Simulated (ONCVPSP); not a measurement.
# Run report: Te, pseudopotential generation

System: tellurium (Te, Z = 52), core [Kr] 4d10, reference valence 5s2 5p2 (an ion of charge +2), valence charge 6.
Method: ONCV potential, BLYP, fully relativistic, made with ONCVPSP 4.0.1.

### The input
```
# ATOM AND REFERENCE CONFIGURATION
# atsym  z   nc   nv     iexc    psfile
  Te 52.00    9    2  -106131      upf
#
#   n    l    f
    1    0    2.00
    2    0    2.00
    2    1    6.00
    3    0    2.00
    3    1    6.00
    3    2   10.00
    4    0    2.00
    4    1    6.00
    4    2   10.00
    5    0    2.00
    5    1    2.00
#
# PSEUDOPOTENTIAL AND OPTIMIZATION
# lmax
    1
#
#   l,   rc,      ep,       ncon, nbas, qcut
    0    1.40    0.00    4    6    5.20
    1    2.05    0.00    4    9    4.00
#
# LOCAL POTENTIAL
# lloc, lpopt,  rc(5),   dvloc0
    4    5    1.40    6.00
#
# VANDERBILT-KLEINMAN-BYLANDER PROJECTORs
# l, nproj, debl
    0    1    1.70
    1    2    3.20
#
# MODEL CORE CHARGE
# icmod, fcfact, rcfact
    3    4.25    1.45
#
# LOG DERIVATIVE ANALYSIS
# epsh1, epsh2, depsh
   -3.00    5.00    0.02
#
# OUTPUT GRID
# rlmax, drl
    6.00    0.01
#
# TEST CONFIGURATIONS
# ncnf
    4
# nvcnf
#   n    l    f
    2
    5    0    2.00
    5    1    4.00
#
    2
    5    0    2.00
    5    1    3.00
#
    2
    5    0    2.00
    5    1    1.00
#
    2
    5    0    1.00
    5    1    4.00
#
```

Launched with:
```bash
oncvpspr.x < Te.dat > Te.out
```

### The program's output (extracts)
```
ONCVPSP  (Optimized Norm-Conservinng Vanderbilt PSeudopotential)
relativistic version 4.0.1

#   n    l    f        energy (Ha)
    1    0    2.00    -1.1624248D+03
    2    0    2.00    -1.7880410D+02
    2    1    6.00    -1.5748992D+02    -1.6758231D+02
    3    0    2.00    -3.6143846D+01
    3    1    6.00    -2.9649442D+01    -3.1530012D+01
    3    2   10.00    -2.1114057D+01    -2.1507373D+01
    4    0    2.00    -6.7381653D+00
    4    1    6.00    -4.7936968D+00    -5.1521171D+00
    4    2   10.00    -2.2088467D+00    -2.2631346D+00
    5    0    2.00    -1.1987924D+00
    5    1    2.00    -8.0420884D-01    -8.4373002D-01

Reference configufation results
  iterations    23
  all-electron total energy (Ha)   -6.79645213D+03

Begin loop to  construct optimized pseudo wave functions
and semi-local pseudopoentials for all angular momenta

Calculating optimized projector #   1

 for l=   0

    Fraction of norm inside rc  0.166963
    Optimizing pswf for qcut=   5.19 a_B^-1,  ecut=  13.45 Ha

optimize: ERROR ps0norm > uunorm, code will stop
```

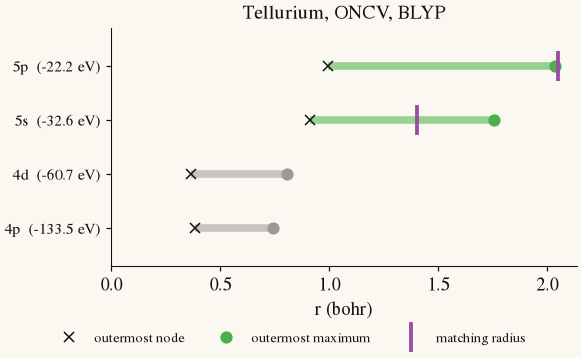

Figure 1. Outer shells of the all-electron reference atom: each bar runs from the outermost node (or the nucleus) to the outermost maximum of u(r); the tick is the radius chosen for the pseudo-wave. Shells without a tick have no pseudo-wave of their own. Levels, nodes and maxima are from ld1.x, scalar-relativistic.

- Radii against the shells: 5s: 1.40 bohr, between node and maximum; 5p: 2.05 bohr, outside the maximum.

### Outcome

- outcome: ended with an error
- hardware: 1 CPU thread, shared host

### What went wrong

The generator stopped with the message “optimize: ERROR ps0norm > uunorm, code will stop”. In words: the continuity conditions at rc already need more norm inside rc than the all-electron wave has, so norm conservation cannot be met. It was at work on the s channel when it stopped.

Timing: the ONCVPSP run behind this lasted 0.27 s of wall time on one thread (processor not recorded).
